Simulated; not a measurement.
**C$_{2}$H$_{3}$SSbSe (SMILES [Se]=[C]1C[S][SbH]1): density, localisation and related maps**

The calculation's input:

```
crystal:
  periodic: [false, false, false]
  atoms:
    - {symbol: Se, position_ang: [-0.690819, 0.104136, 2.488648]}
    - {symbol: C, position_ang: [-0.195100, -0.163209, 0.838474]}
    - {symbol: C, position_ang: [0.334768, 0.849559, -0.125580]}
    - {symbol: S, position_ang: [1.397800, -0.128713, -1.268317]}
    - {symbol: Sb, position_ang: [0.098476, -1.971227, -0.334192]}
    - {symbol: H, position_ang: [-0.503203, 1.268785, -0.695114]}
    - {symbol: H, position_ang: [0.878551, 1.670569, 0.347351]}
    - {symbol: H, position_ang: [-1.320481, -1.629899, -1.251280]}
basis:
  gaussian: {orbitals: def2-TZVPP}
hamiltonian: {xc: pbe0, dispersion: d4}
output: {orbitals: {seedname: orbitals}}
```

Run with:

```sh
dft run in.yaml --threads 4 --pin off --events-out ev --progress --plain --max-ram 10444MiB
```

Geometry: PBE0-D4/def2-TZVP; core potentials replace the inner electrons of Sb.

Level of theory: RKS PBE0-D4/def2-TZVPP.

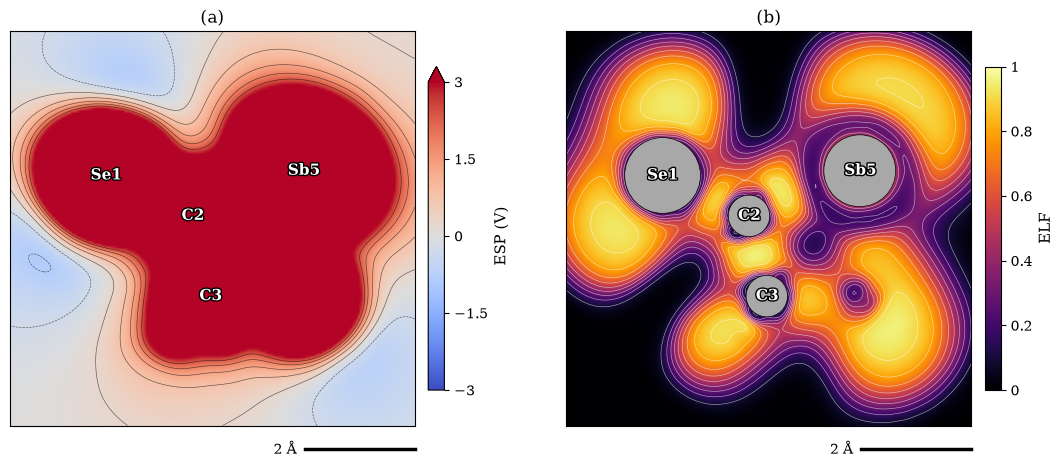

Figure 1. (a) electrostatic potential; (b) ELF on the plane of atoms C3, C2 and Sb5. Grey discs cover the atomic cores in the ELF map.

**What do the fields say about this system?**

The plane passes through Se, C and Sb nuclei.
C–C (1.50 Å): the ELF peaks at about 0.95 between the atoms, as expected for localised, covalent bonding.
C–Se (1.74 Å): the ELF peaks at about 0.90 between the atoms; localised, covalent bonding.
C–Sb (2.17 Å): the ELF peaks at about 0.90 in the valence shell of C, 0.7 Å from its nucleus, and drops to about 0.20 between the two atoms.
The ELF also peaks beside S4 and Se1, away from the bonds: lone-pair regions.
In this plane, outside the dense part of the molecule, the potential is most negative (−0.8 V) near Se1.

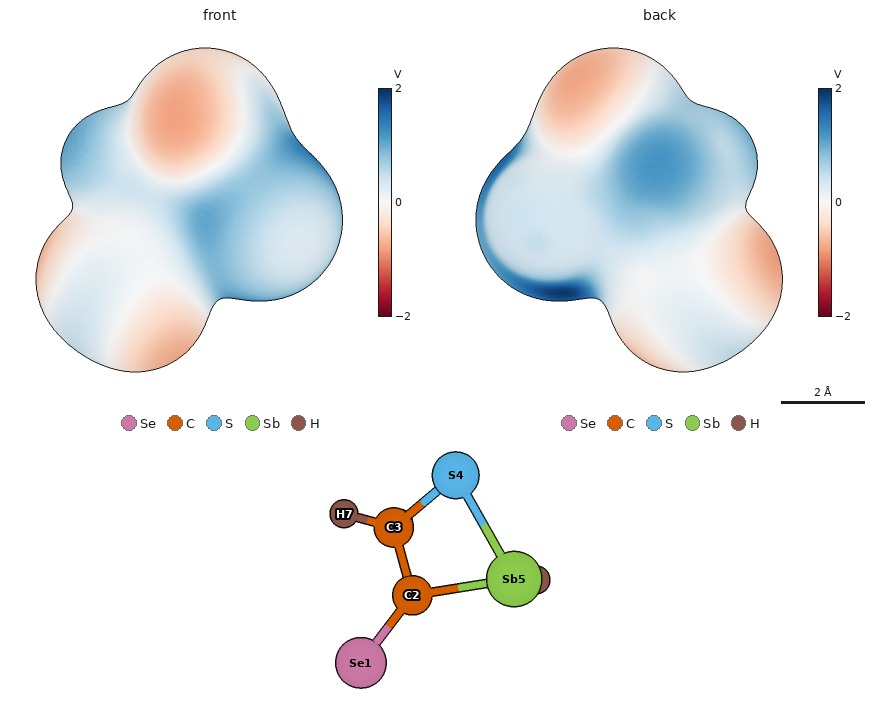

Figure 2. The molecular electrostatic potential painted on the density surface at 0.002 e/bohr³, seen from the front and from behind; the colour scale runs from red (negative) to blue (positive). The bare structure is drawn below in the same view.

**Which sites attract a positive test charge, and which a negative one?**

A positive charge is drawn to the negative regions and a negative charge to the positive ones. The most negative region (about −0.8 V, or −18 kcal/mol for a unit charge) lies over Se1 and S4, the most positive (about +1.8 V, or +42 kcal/mol for a unit charge) over Sb5.

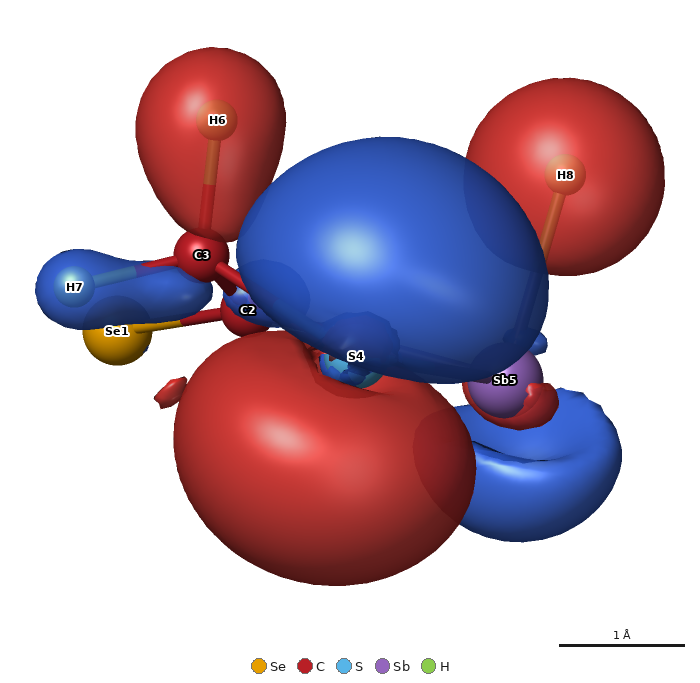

Figure 3. The HOMO−1 at ±0.1 Å⁻³ᐟ² (red and blue are the two phases), seen from one side.

**Describe this orbital and give its energy.**

Its weight (Hirshfeld) is mainly on S4 (about 70 %), Sb5 (about 10 %) and H8 (about 5 %); largely a lone pair of S4. Its energy is −6.91 eV.

The PBE0-D4/def2-TZVPP single point behind this (8 atoms in its input) took 4.7 s on 4 threads of Arm Neoverse V2. The host was shared with other jobs. The program was a development build.
